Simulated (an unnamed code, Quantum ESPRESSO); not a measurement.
# 2H-WTe2, 1 layer, rectangular cell: the energy at a withheld member of a series

**Set-up.** Quantum ESPRESSO 7.5, PBE, GBRV ultrasoft. Cell and atoms are first relaxed; each strained cell is then held, the other axis too, and the atoms relax in it. A periodic run with 15 Å of vacuum in the starting cell gives the vacuum levels, and bands follow along a path. The series steps strain along the first axis. Energies count from the lowest.

| strain along the first axis | energy (eV) |
| --- | --- |
| -4 % | 0.1155 |
| -3 % | 0.0641 |
| -2 % | 0.0286 |
| -1 % | 0.0077 |
| 0 % | 0.0000 |
| 1 % | 0.0045 |
| 2 % | 0.0201 |
| 3 % | 0.0459 |

**Question.** What is the energy at 4 %?

**Fit.** The rows at 2 % and 3 % give a slope of (0.0459 − (0.0201))/(3 − (2)) = 0.0258, so a straight line gives 0.0717 eV. A parabola through these and the row at 1 % gives 0.0819 eV.

**The withheld run.** 0.0811 eV. The line misses by −0.0094 and the parabola by +0.0008 eV. The parabola does better.

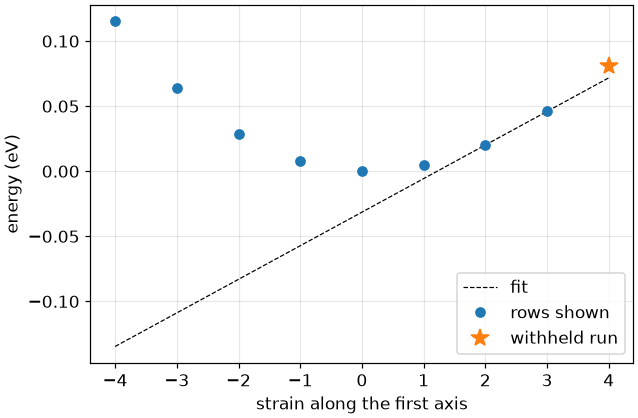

The rows shown, the fit and the withheld run.

**Limits.** Semilocal gaps are too small; the 1×1 cell can't ripple over many cells under compression as a free sheet would. No spin-orbit coupling.

Wall times in the study that this comes from, which may hold more runs than are used here (PBE, Te2W, 6 atoms), all on 4 MPI ranks of Intel Xeon 6975P-C (Granite Rapids), shared host:

| program | run | k-mesh | cutoff | runs | wall time |
| --- | --- | --- | --- | --- | --- |
| Quantum ESPRESSO's pw.x | relaxation of atoms | 8×6×1 | 50 Ry | 9 | 54 s to 4.4 min each |
| Quantum ESPRESSO's pw.x | SCF | 8×6×1 | 40 Ry | 9 | 39 to 48 s each |
| Quantum ESPRESSO's pp.x | post-processing | – | – | 9 | 1.4 to 1.5 s each |
| Quantum ESPRESSO's pw.x | bands at fixed density | – | 40 Ry | 9 | 51 to 53 s each |

Each time is that of one step. Some steps read the files of earlier runs, which need not all be listed here.
